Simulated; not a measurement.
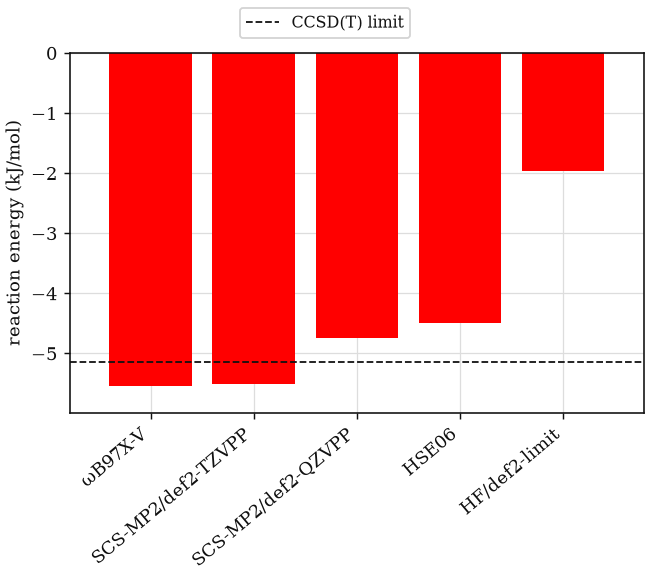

Electronic reaction energy of Si₂H₄O₂F₂ (O[SiH](F)O[SiH2]F) + GeH₄O ([OH][GeH3]) → GeSiH₅O₂F (O[SiH](F)[O][GeH3]) + SiH₃OF (O[SiH2]F) (SMILES in brackets) at several levels (functionals in def2-TZVPP unless a basis is named), isolated molecules at PBE0-D4 triple-zeta geometries, minima by their frequencies, no zero-point or thermal terms. The line is frozen-core CCSD(T) at the basis limit (MP2 extrapolated from triple and quadruple zeta, plus CCSD(T) less MP2 in a smaller set). No dispersion term is added to HSE06. The distance of SCS-MP2/def2-TZVPP and SCS-MP2/def2-QZVPP to the limit includes basis error.

Q: What range do the values span, the line included?

A: From −5.5 kJ/mol (ωB97X-V) to −2.0 kJ/mol (HF/def2-limit).

Q: Which level comes closest to the line (CCSD(T) limit), and which misses most?

A: Closest SCS-MP2/def2-TZVPP (−5.5 kJ/mol), SCS-MP2/def2-QZVPP (−4.8 kJ/mol) and ωB97X-V (−5.5 kJ/mol), against −5.1 kJ/mol; farthest HF/def2-limit (−2.0 kJ/mol).

Known limits of this run: no scalar relativity up to krypton; outer-core shells are correlated without core-valence functions, which makes the correlated values less sure; one conformer of each flexible molecule.
